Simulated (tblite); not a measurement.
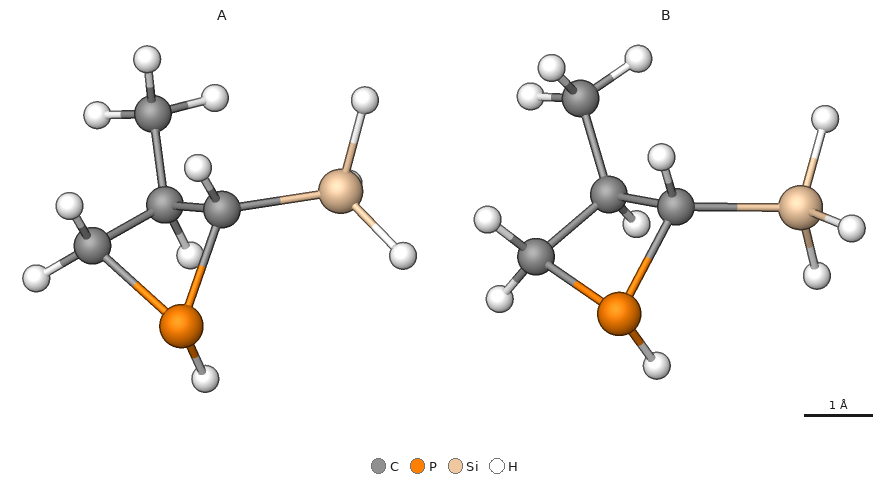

Two geometries of C4H11PSi, drawn at one scale. One is the start of a relaxation, the other its converged end. A ball-and-stick model, seen at a tilt.

Method: GFN2-xTB geometry optimisation, gas phase (tblite 0.8.0). 

Question: Which one is relaxed?

Answer: Structure B is the relaxed one. The atom that moves furthest after the best rigid fit is an H atom (1.46 Å). Largest moves by element: H 1.46 Å, C 0.43 Å, P 0.37 Å, Si 0.36 Å. Near-neighbour distances that change, for instance: C–Si 1.838 → 1.898 Å, C–P 1.840 → 1.881 Å, C–C 1.477 → 1.518 Å, C–C 1.496 → 1.536 Å. Among the angles between lasting bonds that change: C–P–H 113.1° → 94.5°, C–P–H 107.0° → 94.1°, C–C–C 84.9° → 96.1°. Among other motions, torsion angles change about C–Si by about 40°, C–C by about 25°, C–C by about 25°. Over 129 geometry steps the energy falls by 38.8 kcal/mol.
